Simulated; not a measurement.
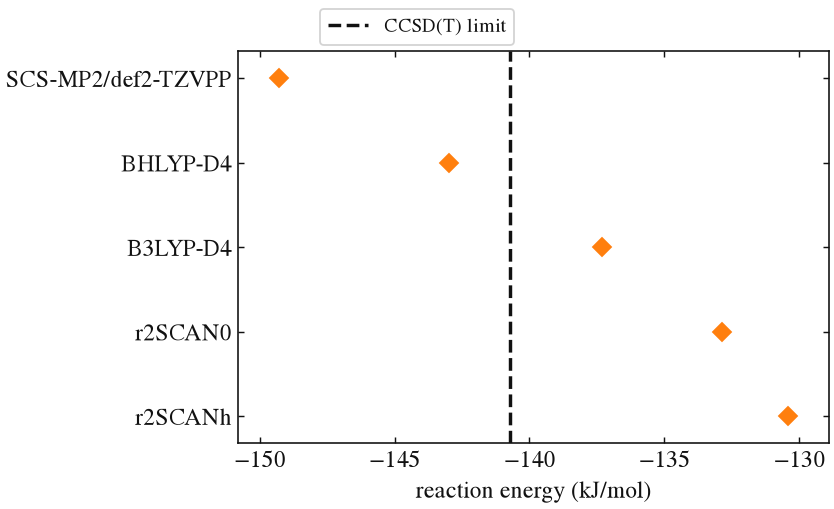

Electronic reaction energy of CH₆B₂ (BBC) + SiNH₅ (N[SiH3]) → CH₈BNSi (CBN[SiH3]) + BH₃ (B) (SMILES in brackets) at several levels (functionals in def2-TZVPP unless a basis is named), isolated molecules at PBE0-D4 triple-zeta geometries, minima by their frequencies, no zero-point or thermal terms. The line is frozen-core CCSD(T) at the basis limit (MP2 extrapolated from triple and quadruple zeta, plus CCSD(T) less MP2 in a smaller set). No dispersion term is added to r2SCAN0 and r2SCANh. The distance of SCS-MP2/def2-TZVPP to the limit includes basis error.

Q: Which level comes closest to the line (CCSD(T) limit), and which misses most?

A: Closest BHLYP-D4 (−143.0 kJ/mol), against −140.7 kJ/mol; farthest r2SCANh (−130.4 kJ/mol).

Q: What range do the values span, the line included?

A: From −149.3 kJ/mol (SCS-MP2/def2-TZVPP) to −130.4 kJ/mol (r2SCANh).

Note: one conformer of each flexible molecule.
